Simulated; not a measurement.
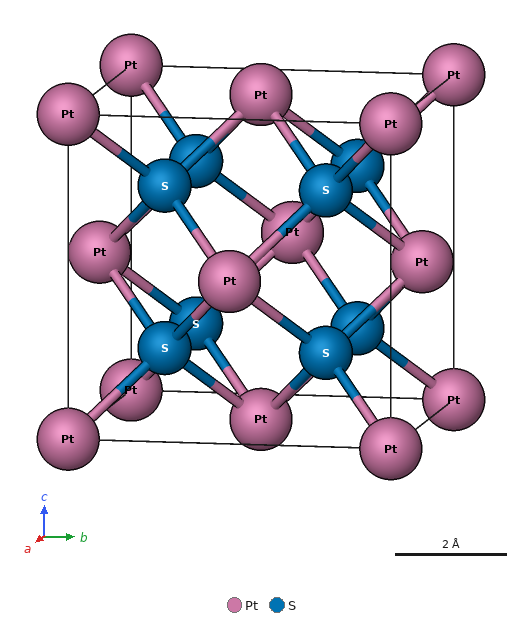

**Figure 1.** The input geometry (ball-and-stick view of the cell 4 times as large as that of the calculation, set on its symmetry axes, seen slightly off an axis). An atom can appear more than once, as a periodic image. Near neighbours in the periodic cell (some may lie outside the picture): Pt has 8 S at 2.58 Å; S has 4 Pt at 2.58 Å.

PtS$_{2}$: single-point calculation

The run: single-point calculation of PtS$_{2}$ (Fm-3m, 3 atoms in the cell). Method and program: DFT, PBE, plane waves, PAW, spin-polarised.

The structure was built on a prototype by a generator. The geometry comes from this level: r2SCAN. It belongs to a series of runs on one base structure; here: magnetization.initial_magnetization = 6.0.

Output:
```
Warning: the band count 19 (scf.n_extra_bands) hosts the net moment |M| = 6.0000 μB (N_el = 30) but caps the reachable moment at 2·n_bands − N_el = 8.0000 μB, below the 22 bands that the automatic rule leaves for it — a moment growing past the seed, or the majority channel's smearing tail, pins there with fewer empty majority states than that count leaves; raise or omit scf.n_extra_bands unless the cap is intended
scf.n_extra_bands = 4 over 15 filled bands (N_el = 30.0): the run solves 19 bands
Engine: dft, aarch64-unknown-linux-gnu
Pseudopotentials: kind: paw
Pseudopotential: Pt, paw, valence charge 18, recommended cutoff 420 eV (normal), Pt.paw
Pseudopotential: S, paw, valence charge 6, recommended cutoff 420 eV (normal), S.paw
Functional definition: PBE
  parameter kappa = 0.804
  parameter beta = 0.06672455060314922
  exchange = pbe_x(kappa = kappa, mu = beta*pi^2/3)
  correlation = pbe_c(beta = beta)
Crystal: 3 atoms, lattice volume = 52.703 Å³
Basis set: ecut = 420 eV, 965 PW (Γ), exchange–correlation on 60×60×60 points (8 copies of the dense FFT grid, shifted against one another)
Bands: 19, of which v1, the nominal top of the filled ones, is band 15 counted from 1 (14 counted from 0)
Symmetry: 48 space group operations
Space group: Fm-3m (ITA 225), of the structure as read, at distance tolerance 3.7e-5 Å
Magnetic group: BNS 225.116 (UNI 1618), of the structure as read, at distance tolerance 3.7e-5 Å
k-points: 16 of 216
Non-local potential: Pt, projectors of the file, l = 0: 3, l = 1: 2, l = 2: 2, l = 3: 1
Non-local potential: S, projectors of the file, l = 0: 2, l = 1: 2, l = 2: 2
PAW form: soft (Blöchl's): semilocal exchange-correlation on the pseudo side does not see the compensation charge
PAW one-centre angular grid: Pt, 590 points (default); XC on 64 Gauss nodes
PAW one-centre angular grid: S, 110 points (default); XC on 64 Gauss nodes
Initial density: superposition of atomic densities (chi_scale 0.1, normalization cell)
Starting moments: Σ|m| = 6 μB on 3 of 3 sites
Initial wavefunctions: pseudopotential atomic-orbital guess
Functional: x = pbe(κ = 0.804, μ = 0.2195149727645171), c = pbe(β = 0.06672455060314922)
SCF iter   1: F=—  HF=-14317.179529 eV  |F-HF|=—  |Δ(HF+E_count)|=         —  Δρ=4.93e-2 (↑1.28e-2 ↓4.93e-2)  dr2=1.85e0  dr2_m=3.30e-1  M=6.000 μB ∫|m|=6.002 μB  β_m=0.30  ethr=3.10e-3  ⟨swp⟩=5.2  Hψ=2831  notcnv=0
Mixer restart at iter 1: flushing history
preconditioner: auto → Kerker (q_TF=auto, 2.484 Å⁻¹)  [metal: Δε(μ)=0.019 eV  Ē_g=8.385 eV  σ=0.020 eV  W_gap=0.22  n_scr=14 (ndim 8)  ℏωp=24.0 eV  f_vac=0.015  D(μ)=3.61/eV (n_scr^D=50)]
spin=Collinear: Kerker preconditioning applied to the charge; magnetization (m = ρ↑ − ρ↓) channel mixes plain (no charge-response kernel on spin).
SCF iter   2: F=—  HF=-14326.111637 eV  |F-HF|=—  |Δ(HF+E_count)|=         —  Δρ=7.03e-2 (↑7.03e-2 ↓6.31e-2)  dr2=7.58e-1  dr2_m=1.97e0  M=0.719 μB ∫|m|=0.741 μB  β_m=0.30  ethr=3.10e-3  ⟨swp⟩=2.2  Hψ=1067  notcnv=0  defer=15
Mixer restart at iter 2: flushing history
preconditioner: auto → none  [insulator: Δε(μ)=0.185 eV  Ē_g=8.846 eV  σ=0.020 eV  W_gap=0.76  n_scr=14 (ndim 8)  ℏωp=24.0 eV  f_vac=0.016  D(μ)=2.49/eV (n_scr^D=14)  ε∞_Penn≈8.4]
SCF iter   3: F=—  HF=-14326.214620 eV  |F-HF|=—  |Δ(HF+E_count)|=   1.03e-1  Δρ=4.74e-2 (↑4.74e-2 ↓4.63e-2)  dr2=8.48e-2  dr2_m=1.01e0  M=0.625 μB ∫|m|=0.640 μB  β_m=0.52  ethr=2.53e-3  ⟨swp⟩=2.1  Hψ=934  notcnv=0  defer=16
SCF iter   4: F=—  HF=-14326.438121 eV  |F-HF|=—  |Δ(HF+E_count)|=   2.24e-1  Δρ=2.29e-2 (↑2.29e-2 ↓2.02e-2)  dr2=2.97e-1  dr2_m=1.81e-1  M=0.041 μB ∫|m|=0.091 μB  β_m=0.49  ethr=2.83e-4  ⟨swp⟩=2.8  Hψ=1465  notcnv=0  defer=2
SCF iter   5: F=—  HF=-14326.381323 eV  |F-HF|=—  |Δ(HF+E_count)|=   5.68e-2  Δρ=3.03e-3 (↑2.76e-3 ↓3.03e-3)  dr2=1.27e-3  dr2_m=3.54e-3  M=0.003 μB ∫|m|=0.035 μB  β_m=0.73  ethr=2.83e-4  ⟨swp⟩=3.0  Hψ=1266  notcnv=0  defer=2
SCF iter   6: F=—  HF=-14326.382077 eV  |F-HF|=—  |Δ(HF+E_count)|=   7.54e-4  Δρ=1.55e-3 (↑1.55e-3 ↓1.17e-3)  dr2=5.03e-4  dr2_m=8.22e-4  M=0.012 μB ∫|m|=0.018 μB  β_m=0.72  ethr=4.25e-6  ⟨swp⟩=2.1  Hψ=1350  notcnv=0
SCF iter   7: F=—  HF=-14326.381752 eV  |F-HF|=—  |Δ(HF+E_count)|=   3.25e-4  Δρ=3.04e-4 (↑2.89e-4 ↓3.04e-4)  dr2=2.81e-6  dr2_m=4.19e-5  M=0.003 μB ∫|m|=0.005 μB  β_m=0.76  ethr=1.68e-6  ⟨swp⟩=2.0  Hψ=967  notcnv=0
SCF iter   8: F=—  HF=-14326.381761 eV  |F-HF|=—  |Δ(HF+E_count)|=   8.91e-6  Δρ=5.89e-5 (↑5.89e-5 ↓4.77e-5)  dr2=1.63e-7  dr2_m=1.33e-6  M=0.000 μB ∫|m|=0.001 μB  β_m=0.88  ethr=9.38e-9  ⟨swp⟩=2.6  Hψ=1241  notcnv=0
SCF iter   9: F=—  HF=-14326.381762 eV  |F-HF|=—  |Δ(HF+E_count)|=   1.56e-6  Δρ=6.40e-6 (↑6.40e-6 ↓4.50e-6)  dr2=7.04e-9  dr2_m=1.37e-8  M=0.000 μB ∫|m|=0.000 μB  β_m=0.94  ethr=5.43e-10  ⟨swp⟩=3.3  Hψ=1382  notcnv=0
SCF iter  10: F=—  HF=-14326.381762 eV  |F-HF|=—  |Δ(HF+E_count)|=   6.83e-9  Δρ=6.68e-7 (↑6.68e-7 ↓5.18e-7)  dr2=5.43e-10  dr2_m=1.11e-10  M=0.000 μB ∫|m|=0.000 μB  β_m=0.93  ethr=2.35e-11  ⟨swp⟩=2.1  Hψ=1012  notcnv=0
SCF iter  11: F=-14326.381762 eV  HF=-14326.381762 eV  |F-HF|=1.38e-10  |Δ(HF+E_count)|=  1.60e-10  Δρ=3.07e-7 (↑3.07e-7 ↓1.70e-7)  dr2=1.60e-10  dr2_m=8.01e-12  M=-0.000 μB ∫|m|=0.000 μB  ethr=1.81e-12  ⟨swp⟩=1.0  Hψ=1649  notcnv=0
SCF 1 converged in 11 iterations: F = -14326.381762 eV  dr2 = 1.60e-10
  greatest PAW one-centre occupation: 1.000 electrons in one spin orbital (limit 2), on the Pt atom at site 0 (counted from 0), in its partial waves of l = 0
```

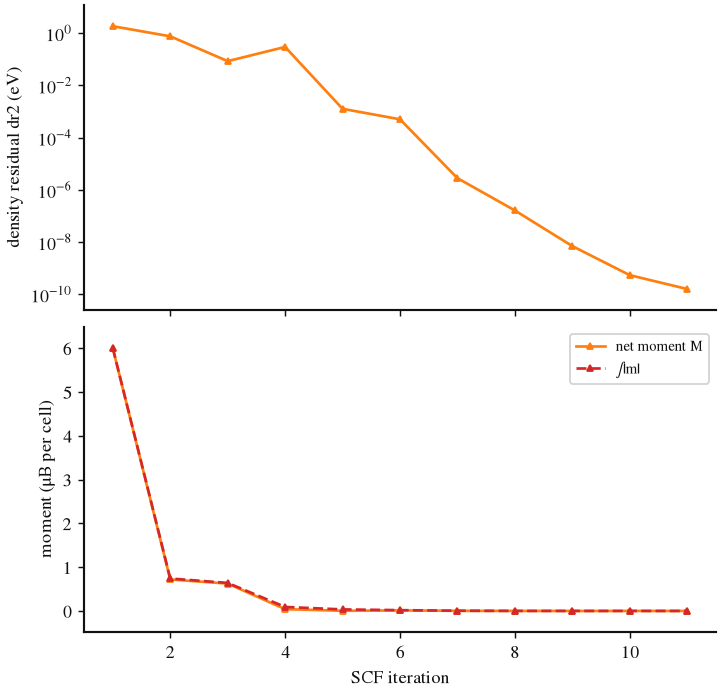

**Figure 2.** Convergence of the self-consistent field: density residual dr2 and magnetic moment against the SCF iteration. The residual comes down, with one marked jump up, by a factor of about 4, at step 4. The net moment goes from 6.0 to 0.0 μB per cell, and ∫|m| falls to zero.

```
WARN: the starting moments were not kept: the SCF closed with an absolute magnetisation of 2.1e-6 μB, where they sum to 6 μB in size (3 sites). That is at most 0.1 of that sum. Measured as dr2_m measures the in/out step, that magnetisation stands 5.8e-13 eV from none, at or under the dr2_threshold of 1.0e-7 eV: it is no larger than a step whose dr2_m would equal this threshold. The system may hold no moment; this SCF shows only that its start led to no more than that. To try another start: raise the starting moments (crystal.atoms[].spin, magnetization.per_species, magnetization.initial_magnetization, or on a non-collinear deck that types none of these the spinor_matrix: blocks that start its atoms; where the total moment is fixed, keep their sum and leave initial_magnetization as it is; typed ones take the place of any that the run laid by itself, positive ones on a crystal's lanthanoids without a Hubbard term where scf.initial_density.shell_occupations: [] is typed) or, if the notice of its spin-set hold's release reads "site moments contracting" or "site moments show no strong build", lengthen the hold (scf.mixing.spin_hold: { on: { confirm: 4 } }). Each may lead to a state that holds a moment. A second SCF, from the converged charge density, with the starting moments and any scf.initial_density.shell_occupations laid on it anew, would have followed, and was not run: the deck does not ask for one (magnetization.retry_lost_moments is false, the default). To let it run, set magnetization.retry_lost_moments: true and run the deck again, where that key's refused combinations let it; where memory then withholds it, that run's warning says so.
SCF converged after 11 iterations
Magnetization: -0.0000 μB (15.0000 up, 15.0000 down)
Absolute magnetization: 0.0000 μB (∫|ρ↑−ρ↓|, with the PAW one-centre terms)
Spin contamination: 0.0000 ħ² per cell (⟨S²⟩ above its minimum at these occupations)
Per-site moments (μB) at R_I (Å): [(-4.889690523590757e-7, 1.063059034635466), (-5.742888442543509e-7, 1.063059034635466), (-5.742888442506426e-7, 1.063059034635466)]
Free energy (F): -14326.381762 eV
Harris-Foulkes:  -14326.381762 eV  (|F-HF|=1.38e-10)
Internal energy: -14326.379515 eV  (E = F + TS)
E sigma→0 (E₀):  -14326.380639 eV
Entropy (-TS):   -0.002247 eV (-0.749 meV/atom)
Fermi energy:    12.521704 eV
--- Per-component energies (eV) ---
  E_band       = -282.937197
  E_kinetic    = 845.815084
  E_local      = -2610.294867  (includes V_loc(G=0)·N_el)
  E_nonlocal   = 258.717775
  E_hartree    = 997.753885
  E_xc         = -454.080857
  E_vxc        = -475.260642  (∫ρ·V_xc dr)
  E_paw        = -10653.884176  (= ΣΔE_a)
  E_vpaw       = -297.421826  (= ΣTr[D̂ρ^β])
  E_aug_tail   = 0.000207  (compensation charges beyond the density's cutoff)
  E_ewald      = -2710.406567
  E_smearing   = -0.002247  (= −TS)
  E_closure    = -0.000000  (closes the sum)
  Σ components = -14326.381762   (vs F -14326.381762, Δ=0.00e0)
--- Forces (eV/Å), atoms counted from 1 ---
  atom   1  Pt    -0.00000000     0.00000000     0.00000000
  atom   2  S     -0.00000000     0.00000000     0.00000000
  atom   3  S     -0.00000000    -0.00000000     0.00000000
  max |Σ_I F_I| component: 2.41e-16 eV/Å
--- Stress (GPa, compression-positive) ---
        1.322162      -0.000000       0.000000
       -0.000000       1.322162      -0.000000
        0.000000       0.000000       1.322162
  P = ⅓ Tr σ = 1.3222 GPa (13.222 kbar)
--- Band table (eV; the first three rows and the last of 32) ---
  k-point 0 ↑: bands = ["-87.1469", "-41.3522", "-41.3522", "-41.3522", "-3.6904", "0.8208", "5.2001", "5.2001", "5.2001", "8.3611", "8.3611", "10.9789", "10.9789", "10.9789", "12.9152", "12.9152", "12.9152", "15.4138", "16.0685"]
  k-point 1 ↑: bands = ["-87.1469", "-41.3529", "-41.3524", "-41.3524", "-3.4264", "0.2982", "5.3674", "5.3674", "6.0239", "8.1752", "8.1752", "9.5186", "10.6711", "10.6711", "12.1458", "12.7727", "12.7727", "15.8232", "16.9106"]
  k-point 2 ↑: bands = ["-87.1469", "-41.3543", "-41.3526", "-41.3526", "-2.7142", "-0.6616", "5.7329", "5.7329", "7.5392", "7.6456", "8.0454", "8.0454", "9.6460", "9.6460", "10.9878", "12.8645", "12.8645", "16.6158", "18.7355"]
  k-point 15 ↓: bands = ["-87.1469", "-41.3546", "-41.3537", "-41.3533", "-1.6410", "-1.2208", "4.2519", "5.6055", "6.9165", "7.3862", "7.5221", "8.7490", "9.3292", "10.5075", "12.1396", "12.3014", "13.9931", "15.4789", "18.7841"]
```

This output came from the following input.

Input file:
```yaml
crystal:
  lattice:
    - [0.0, 2.9757935506, 2.9757935506]
    - [2.9757935506, 0.0, 2.9757935506]
    - [2.9757935506, 2.9757935506, 0.0]
  atoms:
    - { symbol: Pt, position: [0.0, 0.0, 0.0] }
    - { symbol: S, position: [0.25, 0.25, 0.25] }
    - { symbol: S, position: [0.75, 0.75, 0.75] }
kpoints:
  mp_grid: { grid: [6, 6, 6] }
hamiltonian:
  xc: pbe
scf:
  occupations: { method: fermi_dirac, width: 0.02 }
  n_extra_bands: 4
  max_iter: 57
output:
  forces: true
  stress: true
  eigenvalues: true
magnetization:
  spin_polarized: true
  initial_magnetization: 6.0
```

Launch command:
```bash
dft run input.yaml --threads 4 --pin off --max-ram 3686MiB --backend cpu --events-out ev --progress --plain --runs-dir out
```

Key numbers:

| quantity | value |
| --- | --- |
| outcome | converged |
| space group (tolerance 0.01 Å) | Fm-3m (225) |
| electrons treated | 30 |
| free energy | −14326.3818 eV |
| Fermi energy | 12.522 eV |
| net moment of the cell | 0.00 μB |
| integrated absolute moment | 0.00 μB |
| pressure | 1.32 GPa |
| largest force (length of the vector) | under 0.001 eV/Å |
| hardware | 4 threads of Arm Neoverse N1, 112 GiB of memory available, shared host |
| wall time | 1.6 s (CPU time 5 s) |
| peak memory | 0.33 GiB |

Remarks:

Settings chosen away from the usual ones: magnetization.initial_magnetization = 6.0. Notes on the run: some starting moments were not kept. Spin–orbit coupling is left out, which matters for Pt.
